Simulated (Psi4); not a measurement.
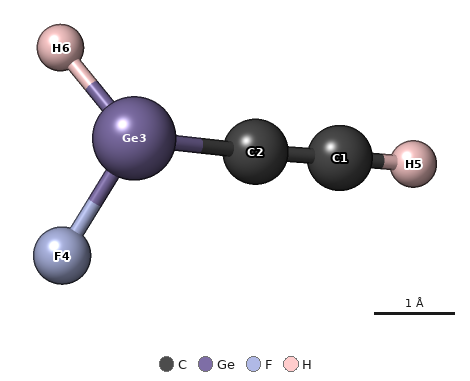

The input geometry (ball-and-stick view, seen at a tilt; atoms are numbered from 1 in the order of the input). Sticks mark near contacts.

**Single-point calculation, with input and output: C$_{2}$H$_{2}$FGe**

The run: single-point calculation of C$_{2}$H$_{2}$FGe, multiplicity 2. Method and program: wB97X-D/def2-TZVP, UKS (Psi4 1.11).

The geometry comes from this level: PBE0-D4/def2-TZVP.

## Input (c2h2fge.py)
```python
import psi4

psi4.set_memory('1600 MB')
psi4.set_num_threads(1)
psi4.core.set_output_file('psi4.out', False)

m = psi4.geometry("""
0 2
C     -0.259200     0.074500    -1.769000
C      0.006200     0.034600    -0.591400
Ge     0.661100    -0.021100     1.180400
F     -0.021800    -1.442400     1.919600
H     -0.516900     0.107000    -2.803300
H      0.172500     1.183400     2.017600
symmetry c1
""")

options = {'basis': 'def2-TZVP', 'reference': 'uks', 'scf_type': 'df', 'guess': 'sap'}
psi4.set_options(options)

energy_value, wavefunction = psi4.energy("wb97x-d", molecule=m, return_wfn=True)
print('E =', round(energy_value, 9))
```

Run on 1 thread of Intel Xeon (Sapphire Rapids), 16 GiB of memory available, shared host.

Run as:
```bash
python c2h2fge.py
```

## Output
```
=> Loading Basis Set <=

    Name: DEF2-TZVP
    Role: ORBITAL
    Keyword: BASIS

   => WB97X-D: Empirical Dispersion <=

    Chai and Head-Gordon Dispersion Correction

        s6 =       1.000000

         ---------------------------------------------------------
                                   SCF
                              UKS Reference
                        1 Threads,   1525 MiB Core
         ---------------------------------------------------------

  ==> Geometry <==

    Molecular point group: c1
    Full point group: C1

    Geometry (in Angstrom), charge = 0, multiplicity = 2:

       Center              X                  Y                   Z               Mass
    ------------   -----------------  -----------------  -----------------  -----------------
         C           -0.638162819623     0.296077205779    -2.564468626297    12.000000000000
         C           -0.372762819623     0.256177205779    -1.386868626297    12.000000000000
         GE           0.282137180377     0.200477205779     0.384931373703    73.921177761000
         F           -0.400762819623    -1.220822794221     1.124131373703    18.998403162730
         H           -0.895862819623     0.328577205779    -3.598768626297     1.007825032230
         H           -0.206462819623     1.404977205779     1.222131373703     1.007825032230

  Running in c1 symmetry.

  Rotational constants: A =      0.43780  B =      0.10146  C =      0.08366 [cm^-1]
  Rotational constants: A =  13125.01866  B =   3041.65819  C =   2507.97136 [MHz]
  Nuclear repulsion =  231.057595401957400

  Charge       = 0
  Multiplicity = 2
  Electrons    = 55
  Nalpha       = 28
  Nbeta        = 27

  ==> Algorithm <==

  SCF Algorithm Type is DF.
  DIIS enabled.
  MOM disabled.
  Fractional occupation disabled.
  Guess Type is SAP.
  Energy threshold   = 1.00e-06
  Density threshold  = 1.00e-06
  Integral threshold = 1.00e-12

  ==> Primary Basis <==

  Basis Set: DEF2-TZVP
    Blend: DEF2-TZVP
    Number of shells: 57
    Number of basis functions: 153
    Number of Cartesian functions: 175
    Spherical Harmonics?: true
    Max angular momentum: 3

  ==> DFT Potential <==

   => LibXC <=

    Version 7.1.2

   => Composite Functional: WB97X-D <=

    wB97X-D Hyb-GGA Exchange-Correlation Functional

    Deriv               =              1
    GGA                 =           TRUE
    Meta                =          FALSE

    Exchange Hybrid     =           TRUE
    MP2 Hybrid          =          FALSE

   => Exchange-Correlation Functionals <=

    1.0000   wB97X-D range-separated functional

   => Exact (HF) Exchange <=

    0.7780            HF,LR [omega = 0.2000]
    0.2220               HF

   => LibXC Density Thresholds  <==

    XC_HYB_GGA_XC_WB97X_D:  1.00E-14

   => Molecular Quadrature <=

    Radial Scheme          =       TREUTLER
    Pruning Scheme         =           NONE
    Nuclear Scheme         =       TREUTLER

    Blocking Scheme        =         OCTREE
    BS radius alpha        =              1
    Pruning alpha          =              1
    Radial Points          =             75
    Spherical Points       =            302
    Total Points           =         130039
    Total Blocks           =           1032
    Max Points             =            255
    Max Functions          =            149
    Weights Tolerance      =       1.00E-15

   => Loading Basis Set <=

    Name: (DEF2-TZVP AUX)
    Role: JKFIT
    Keyword: DF_BASIS_SCF

  ==> Integral Setup <==

  DFHelper Memory: AOs need 0.271 GiB; user supplied 0.705 GiB.
  SCF_SUBTYPE=INCORE selected. In-core MEM_DF algorithm will be used.
  Using in-core AOs.

  ==> MemDFJK: Density-Fitted J/K Matrices <==

    J tasked:                   Yes
    K tasked:                   Yes
    wK tasked:                  Yes
    Omega:                2.000E-01
    Memory [MiB]:               722
    Algorithm:                 Core
    Schwarz Cutoff:           1E-12
    Mask sparsity (%):       4.8101
    Fitting Condition:        1E-10

   => Auxiliary Basis Set <=

  Basis Set: (DEF2-TZVP AUX)
    Blend: DEF2-UNIVERSAL-JKFIT
    Number of shells: 147
    Number of basis functions: 529
    Number of Cartesian functions: 682
    Spherical Harmonics?: true
    Max angular momentum: 5

  Cached 100.0% of DFT collocation blocks in 0.412 [GiB].

  Minimum eigenvalue in the overlap matrix is 2.5045070397E-05.
  Reciprocal condition number of the overlap matrix is 4.2442574911E-06.
    Using symmetric orthogonalization.

  ==> Pre-Iterations <==

  ==> SAP guess <==

   => Molecular Quadrature <=

    Radial Scheme          =       TREUTLER
    Pruning Scheme         =           NONE
    Nuclear Scheme         =       TREUTLER

    Blocking Scheme        =         OCTREE
    BS radius alpha        =              1
    Pruning alpha          =              1
    Radial Points          =             75
    Spherical Points       =            302
    Total Points           =         130038
    Total Blocks           =           1033
    Max Points             =            255
    Max Functions          =            149
    Weights Tolerance      =       1.00E-15

   -------------------------------------------------------
    Irrep   Nso     Nmo     Nalpha   Nbeta   Ndocc  Nsocc
   -------------------------------------------------------
     A        153     153      28      27      27       1
   -------------------------------------------------------
    Total     153     153      28      27      27       1
   -------------------------------------------------------

  ==> Iterations <==

                           Total Energy        Delta E     RMS |[F,P]|

   @DF-UKS iter   1: -2253.12210769799867   -2.25312e+03   9.30242e-03 DIIS/ADIIS
   @DF-UKS iter   2: -2249.68691224708027    3.43520e+00   1.50712e-02 DIIS/ADIIS
   @DF-UKS iter   3: -2254.10294680429615   -4.41603e+00   2.79886e-03 DIIS/ADIIS
   @DF-UKS iter   4: -2254.20555784165208   -1.02611e-01   2.25474e-03 DIIS/ADIIS
   @DF-UKS iter   5: -2254.25374711248151   -4.81893e-02   5.44364e-04 DIIS/ADIIS
   @DF-UKS iter   6: -2254.25922454750344   -5.47744e-03   2.65178e-04 DIIS/ADIIS
   @DF-UKS iter   7: -2254.26083723926104   -1.61269e-03   1.51018e-04 DIIS/ADIIS
   @DF-UKS iter   8: -2254.26142330566381   -5.86066e-04   5.01504e-05 DIIS
   @DF-UKS iter   9: -2254.26147827340492   -5.49677e-05   2.41450e-05 DIIS
   @DF-UKS iter  10: -2254.26149186275006   -1.35893e-05   9.48961e-06 DIIS
   @DF-UKS iter  11: -2254.26149695864888   -5.09590e-06   3.04840e-06 DIIS
   @DF-UKS iter  12: -2254.26149775876274   -8.00114e-07   1.63473e-06 DIIS
   @DF-UKS iter  13: -2254.26149803117005   -2.72407e-07   8.04248e-07 DIIS
  Energy and wave function converged.

  ==> Post-Iterations <==

   Electrons on quadrature grid:
      Nalpha   =   28.0000017341 ; deviation = 1.734e-06
      Nbeta    =   27.0000009699 ; deviation = 9.699e-07
      Ntotal   =   55.0000027040 ; deviation = 2.704e-06

   @Spin Contamination Metric:   3.927896247E-03
   @S^2 Expected:                7.500000000E-01
   @S^2 Observed:                7.539278962E-01
   @S   Expected:                5.000000000E-01
   @S   Observed:                5.000000000E-01

    Orbital Energies [Eh]
    ---------------------

    Alpha Occupied:

       1A   -399.039405     2A    -49.986485     3A    -44.485498
       4A    -44.484081     5A    -44.483318     6A    -24.780768
       7A    -10.313448     8A    -10.302299     9A     -6.375467
      10A     -4.541493    11A     -4.539513    12A     -4.536655
      13A     -1.366037    14A     -1.352235    15A     -1.350868
      16A     -1.349199    17A     -1.348558    18A     -1.242964
      19A     -0.868548    20A     -0.694909    21A     -0.634322
      22A     -0.536860    23A     -0.521041    24A     -0.504872
      25A     -0.460393    26A     -0.405618    27A     -0.394004
      28A     -0.310444

    Alpha Virtual:

      29A      0.034437    30A      0.064932    31A      0.119095
      32A      0.131957    33A      0.143944    34A      0.151467
      35A      0.209065    36A      0.245325    37A      0.276959
      38A      0.284754    39A      0.289499    40A      0.307027
      41A      0.308927    42A      0.364620    43A      0.383469
      44A      0.409097    45A      0.421784    46A      0.430749
      47A      0.447830    48A      0.477444    49A      0.512381
      50A      0.523507    51A      0.596007    52A      0.652928
      53A      0.674955    54A      0.701138    55A      0.721337
      56A      0.762462    57A      0.770945    58A      0.790079
      59A      0.840896    60A      0.899036    61A      0.922446
      62A      0.947562    63A      0.967070    64A      0.979488
      65A      0.996580    66A      1.000469    67A      1.010579
      68A      1.060082    69A      1.112386    70A      1.124945
      71A      1.192195    72A      1.222524    73A      1.228909
      74A      1.249742    75A      1.299578    76A      1.327602
      77A      1.387640    78A      1.498268    79A      1.525501
      80A      1.539446    81A      1.647168    82A      1.690147
      83A      1.698543    84A      1.716574    85A      1.747399
      86A      1.890632    87A      1.932972    88A      1.950820
      89A      2.132534    90A      2.145052    91A      2.179669
      92A      2.262147    93A      2.356747    94A      2.379417
      95A      2.390503    96A      2.444485    97A      2.468378
      98A      2.562345    99A      2.586871   100A      2.597732
     101A      2.612158   102A      2.655392   103A      2.706057
     104A      2.744284   105A      2.762547   106A      2.809057
     107A      2.820858   108A      2.853371   109A      2.874640
     110A      2.929203   111A      3.005607   112A      3.007997
     113A      3.021044   114A      3.042726   115A      3.063398
     116A      3.076728   117A      3.159382   118A      3.177889
     119A      3.207536   120A      3.253093   121A      3.398425
     122A      3.436749   123A      3.496158   124A      3.603116
     125A      3.693575   126A      3.707150   127A      3.824548
     128A      3.853180   129A      4.029138   130A      4.116803
     131A      4.275799   132A      4.585104   133A      4.717064
     134A      4.740664   135A      4.806885   136A      5.089708
     137A      5.328555   138A      6.398165   139A      6.980508
     140A      6.981575   141A      6.983746   142A      6.992606
     143A      7.015004   144A      7.037567   145A      7.075445
     146A      8.394777   147A      8.413213   148A      8.615674
     149A      8.653281   150A      8.971764   151A     22.283252
     152A     22.898108   153A     57.011458

    Beta Occupied:

       1A   -399.038019     2A    -49.985401     3A    -44.483440
       4A    -44.482974     5A    -44.482599     6A    -24.778218
       7A    -10.311899     8A    -10.301878     9A     -6.373057
      10A     -4.538714    11A     -4.536389    12A     -4.535727
      13A     -1.363818    14A     -1.349754    15A     -1.348348
      16A     -1.346682    17A     -1.346177    18A     -1.236886
      19A     -0.864416    20A     -0.681875    21A     -0.627785
      22A     -0.528802    23A     -0.512163    24A     -0.493816
      25A     -0.450174    26A     -0.393572    27A     -0.391512

    Beta Virtual:

      28A     -0.077849    29A      0.039444    30A      0.076974
      31A      0.123346    32A      0.134277    33A      0.147606
      34A      0.155670    35A      0.211045    36A      0.246103
      37A      0.283744    38A      0.285306    39A      0.292097
      40A      0.308042    41A      0.312846    42A      0.371420
      43A      0.386000    44A      0.411426    45A      0.422165
      46A      0.431952    47A      0.448583    48A      0.480532
      49A      0.517574    50A      0.526364    51A      0.597670
      52A      0.654560    53A      0.676179    54A      0.702849
      55A      0.723557    56A      0.765187    57A      0.772731
      58A      0.791166    59A      0.846017    60A      0.901151
      61A      0.927595    62A      0.962734    63A      0.973642
      64A      0.980557    65A      0.998530    66A      1.009162
      67A      1.013079    68A      1.069733    69A      1.115130
      70A      1.138080    71A      1.200122    72A      1.229794
      73A      1.238722    74A      1.259647    75A      1.312409
      76A      1.334835    77A      1.391733    78A      1.505524
      79A      1.528127    80A      1.545289    81A      1.651711
      82A      1.691709    83A      1.700227    84A      1.718700
      85A      1.749733    86A      1.898923    87A      1.938252
      88A      1.963374    89A      2.135542    90A      2.148312
      91A      2.181960    92A      2.268456    93A      2.360077
      94A      2.380581    95A      2.392544    96A      2.450768
      97A      2.473849    98A      2.565633    99A      2.589683
     100A      2.600606   101A      2.615469   102A      2.658651
     103A      2.713359   104A      2.747354   105A      2.765206
     106A      2.813094   107A      2.824433   108A      2.858199
     109A      2.876832   110A      2.933328   111A      3.008253
     112A      3.010699   113A      3.024560   114A      3.046943
     115A      3.068397   116A      3.081390   117A      3.162025
     118A      3.180207   119A      3.211548   120A      3.255997
     121A      3.403820   122A      3.439775   123A      3.498206
     124A      3.606797   125A      3.696224   126A      3.709743
     127A      3.828865   128A      3.855566   129A      4.040533
     130A      4.121159   131A      4.278865   132A      4.589977
     133A      4.720542   134A      4.743035   135A      4.810061
     136A      5.094160   137A      5.331333   138A      6.401435
     139A      6.985217   140A      6.985517   141A      6.986354
     142A      6.996134   143A      7.019337   144A      7.040479
     145A      7.079630   146A      8.401078   147A      8.419570
     148A      8.623829   149A      8.657450   150A      8.977769
     151A     22.285318   152A     22.899034   153A     57.013522

    Final Occupation by Irrep:
              A
    DOCC [    27 ]
    SOCC [     1 ]
    NA   [    28 ]
    NB   [    27 ]

  @DF-UKS Final Energy: -2254.26149803117005

   => Energetics <=

    Nuclear Repulsion Energy =            231.0575954019573999
    One-Electron Energy =               -3597.5190303213321386
    Two-Electron Energy =                1186.7061982594270830
    DFT Exchange-Correlation Energy =     -74.5050790895623152
    Empirical Dispersion Energy =          -0.0011822816598261
    VV10 Nonlocal Energy =                  0.0000000000000000
    Total Energy =                      -2254.2614980311700492

  UHF NO Occupations:
  HONO-2 :   26  A 1.9996199
  HONO-1 :   27  A 1.9986862
  HONO-0 :   28  A 1.0000000
  LUNO+0 :   29  A 0.0013138
  LUNO+1 :   30  A 0.0003801
  LUNO+2 :   31  A 0.0001713
  LUNO+3 :   32  A 0.0000314

Computation Completed

Properties will be evaluated at   0.000000,   0.000000,   0.000000 [a0]

Properties computed using the SCF density matrix

 Multipole Moments:

 ------------------------------------------------------------------------------------
     Multipole            Electronic (a.u.)      Nuclear  (a.u.)        Total (a.u.)
 ------------------------------------------------------------------------------------

 L = 1.  Multiply by 2.5417464519 to convert [e a0] to [Debye]
 Dipole X            :          3.5442859           -3.3001328            0.2441530
 Dipole Y            :         -0.2358300            0.8975185            0.6616884
 Dipole Z            :          6.3408356           -6.8968852           -0.5560496
 Magnitude           :                                                    0.8981277

 ------------------------------------------------------------------------------------

	total time  =         14 seconds =       0.23 minutes
```

## Standard output
```
E = -2254.261498031
```

## Key numbers

- outcome: converged
- total energy: −2254.261498 hartree
- dispersion energy: −0.001182 hartree
- basis functions: 153
- ⟨S²⟩: 0.754
- dipole moment: 2.28 D
- wall time: 15 s
- peak memory: 0.93 GiB
